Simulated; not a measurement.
**SiC2: single-point calculation**

SiC2 (F222, 3 atoms in the cell), computed with DFT, PBE, plane waves, PAW, no spin polarisation.

The structure was made by swapping elements on the sites of another compound; it need not be a known phase. Figures and captions count atoms from 1; the log counts them from 0 in places.

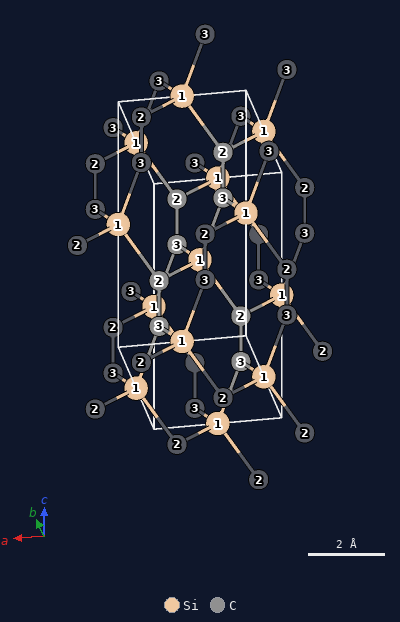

*The structure as given in the input (ball-and-stick view of the cell 4 times as large as that of the calculation, set on its symmetry axes, seen at an oblique angle; neighbours outside the cell are drawn fainter; atoms are numbered from 1 in the order of the input).*

Near neighbours in the crystal (not all of them lie inside the picture): Si has 4 C at 1.89 Å; C has 1 C at 1.37 Å and 2 Si at 1.89 Å.

## Input file
```yaml
crystal:
  lattice:
    - [0.0, 2.4559439599, 3.6690353288]
    - [1.7346391364, 0.0, 3.6690353288]
    - [1.7346391364, 2.4559439599, 0.0]
  atoms:
    - { symbol: Si, position: [0.5, 0.5, 0.5] }
    - { symbol: C, position: [0.3430125993, 0.3430125993, 0.1569874007] }
    - { symbol: C, position: [0.1569874007, 0.1569874007, 0.3430125993] }
basis:
  ecutwfc: 420
kpoints:
  mp_grid: { grid: [18, 18, 18] }
hamiltonian:
  xc: pbe
scf:
  occupations: { method: gaussian, width: 0.1 }
  initial_density: { chi_scale: 0.3 }
output:
  forces: true
  eigenvalues: true
  stress: true
```

Launch command:
```bash
dft run input.yaml --threads 1 --pin off --max-ram 2560MiB --backend cpu --events-out ev --progress --plain --runs-dir out
```

## Output
```
Engine: dft, x86_64-unknown-linux-gnu
Pseudopotentials: kind: paw
Pseudopotential: Si, paw, valence charge 4, recommended cutoff 420 eV (normal), Si.paw
Pseudopotential: C, paw, valence charge 4, recommended cutoff 420 eV (normal), C.paw
Functional definition: PBE
  parameter kappa = 0.804
  parameter beta = 0.06672455060314922
  exchange = pbe_x(kappa = kappa, mu = beta*pi^2/3)
  correlation = pbe_c(beta = beta)
Crystal: 3 atoms, lattice volume = 31.261 Å³
Basis set: ecut = 420 eV, 605 PW (Γ), exchange–correlation on 60×60×48 points (8 copies of the dense FFT grid, shifted against one another)
Bands: 10, of which v1, the nominal top of the filled ones, is band 6 counted from 1 (5 counted from 0)
Symmetry: 4 space group operations
Space group: F222 (ITA 22), of the structure as read, at distance tolerance 3.2e-5 Å
k-points: 865 of 5832 (time reversal used)
Non-local potential: Si, projectors of the file, l = 0: 2, l = 1: 2, l = 2: 2
Non-local potential: C, projectors of the file, l = 0: 2, l = 1: 2, l = 2: 1
PAW form: soft (Blöchl's): semilocal exchange-correlation on the pseudo side does not see the compensation charge
PAW one-centre angular grid: Si, 110 points (default); XC on 64 Gauss nodes
PAW one-centre angular grid: C, 110 points (default); XC on 64 Gauss nodes
Initial density: superposition of atomic densities (chi_scale 0.3, normalization cell, long waves kept (reshape's long-wave potential 0.02 eV rms))
Initial wavefunctions: pseudopotential atomic-orbital guess
Functional: x = pbe(κ = 0.804, μ = 0.2195149727645171), c = pbe(β = 0.06672455060314922)
SCF iter   1: F=—  HF=-1136.572726 eV  |F-HF|=—  |Δ(HF+E_count)|=         —  Δρ=9.59e-2  dr2=2.55e0  ethr=3.10e-3  ⟨swp⟩=5.3  Hψ=61149  notcnv=0
preconditioner: auto → none  [metal: Δε(μ)=0.006 eV  Ē_g=12.792 eV  σ=0.100 eV  W_gap=0.03  n_scr=2 (ndim 8)  ℏωp=23.0 eV  f_vac=0.000  D(μ)=0.73/eV (n_scr^D=2)  sad-step TF]
SCF iter   2: F=—  HF=-1136.094761 eV  |F-HF|=—  |Δ(HF+E_count)|=   4.78e-1  Δρ=5.59e-2  dr2=9.47e-1  ethr=3.10e-3  ⟨swp⟩=3.0  Hψ=23697  notcnv=0  defer=84
SCF iter   3: F=—  HF=-1135.786429 eV  |F-HF|=—  |Δ(HF+E_count)|=   3.08e-1  Δρ=4.74e-3  dr2=3.78e-3  ethr=3.10e-3  ⟨swp⟩=2.2  Hψ=17570  notcnv=0  defer=84
SCF iter   4: F=—  HF=-1135.789305 eV  |F-HF|=—  |Δ(HF+E_count)|=   2.88e-3  Δρ=9.37e-4  dr2=4.83e-4  ethr=3.15e-5  ⟨swp⟩=2.4  Hψ=18511  notcnv=0  defer=84
SCF iter   5: F=—  HF=-1135.789215 eV  |F-HF|=—  |Δ(HF+E_count)|=   9.01e-5  Δρ=1.53e-4  dr2=6.90e-6  ethr=4.03e-6  ⟨swp⟩=2.1  Hψ=12513  notcnv=0  defer=84
SCF iter   6: F=—  HF=-1135.789216 eV  |F-HF|=—  |Δ(HF+E_count)|=   1.21e-6  Δρ=2.57e-5  dr2=1.22e-7  ethr=5.75e-8  ⟨swp⟩=2.1  Hψ=13547  notcnv=0  defer=84
SCF iter   7: F=-1135.789216 eV  HF=-1135.789216 eV  |F-HF|=1.88e-9  |Δ(HF+E_count)|=   1.98e-7  Δρ=4.13e-6  dr2=3.02e-9  ethr=8.33e-10  ⟨swp⟩=6.5  Hψ=47561  notcnv=0
SCF 1 converged in 7 iterations: F = -1135.789216 eV  dr2 = 3.02e-9
  greatest PAW one-centre occupation: 0.674 electrons in one spin orbital (limit 2), on the C atom at site 2 (counted from 0), in its partial waves of l = 0
```

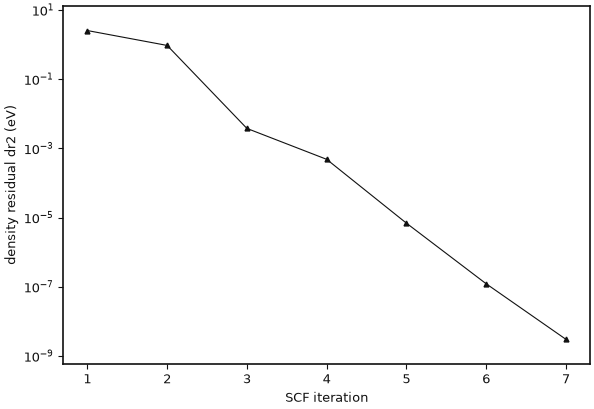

*Convergence of the self-consistent field: density residual dr2 against the SCF iteration.*

The residual falls at every step.

```
SCF converged after 7 iterations
Free energy (F): -1135.789216 eV
Harris-Foulkes:  -1135.789216 eV  (|F-HF|=1.88e-9)
Internal energy: -1135.785711 eV  (E = F + TS)
E sigma→0 (E₀):  -1135.787464 eV
Entropy (-TS):   -0.003505 eV (-1.168 meV/atom)
Fermi energy:    8.699330 eV
--- Per-component energies (eV) ---
  E_band       = 16.514926
  E_kinetic    = 220.415472
  E_local      = -232.299682  (includes V_loc(G=0)·N_el)
  E_nonlocal   = 79.728103
  E_hartree    = 64.965388
  E_xc         = -151.474697
  E_vxc        = -166.078779  (∫ρ·V_xc dr)
  E_paw        = -710.745327  (= ΣΔE_a)
  E_vpaw       = -15.180987  (= ΣTr[D̂ρ^β])
  E_aug_tail   = 0.000020  (compensation charges beyond the density's cutoff)
  E_ewald      = -406.374989
  E_smearing   = -0.003505  (= −TS)
  E_closure    = -0.000000  (closes the sum)
  Σ components = -1135.789216   (vs F -1135.789216, Δ=0.00e0)
--- Forces (eV/Å), atoms counted from 1 ---
  atom   1  Si     0.00000000     0.00000000     0.00000000
  atom   2  C      0.00000000     0.00000000    -0.00222542
  atom   3  C      0.00000000     0.00000000     0.00222542
  max |Σ_I F_I| component: 0.00e0 eV/Å
--- Stress (GPa, compression-positive) ---
       -0.019871       0.000000       0.000000
        0.000000       0.018853       0.000000
        0.000000       0.000000       0.005789
  P = ⅓ Tr σ = 0.0016 GPa (0.016 kbar)
--- Band table (eV; the first three rows and the last of 865) ---
  k-point 0: bands = ["-8.1169", "-0.5987", "0.3431", "5.8965", "6.5004", "9.3556", "9.6170", "12.6789", "14.6911", "18.1182"]
  k-point 1: bands = ["-8.0726", "-0.7106", "0.4838", "5.7876", "6.4175", "9.1448", "9.5378", "12.9327", "14.8395", "17.9905"]
  k-point 2: bands = ["-7.9410", "-0.9338", "0.7833", "5.4158", "6.2539", "8.5296", "9.5436", "13.4278", "15.2448", "17.6488"]
  k-point 864: bands = ["-6.5627", "-5.2738", "4.7620", "5.2367", "5.5967", "11.0720", "11.6237", "12.3786", "15.3015", "15.6622"]
```

## Summary

```tsv
quantity	value
outcome	converged
space group (tolerance 0.01 Å)	F222 (22)
electrons treated	12
free energy	−1135.7892 eV
Fermi energy	8.699 eV
gap on the k-point mesh	none (metallic)
pressure	0.00 GPa
largest force (length of the vector)	0.002 eV/Å
hardware	1 thread of AMD EPYC (Zen 3), 192 GiB of memory available, shared host
wall time	48 s
peak memory	0.66 GiB
```

Settings chosen away from the usual ones: scf.initial_density.chi_scale set to 0.3.
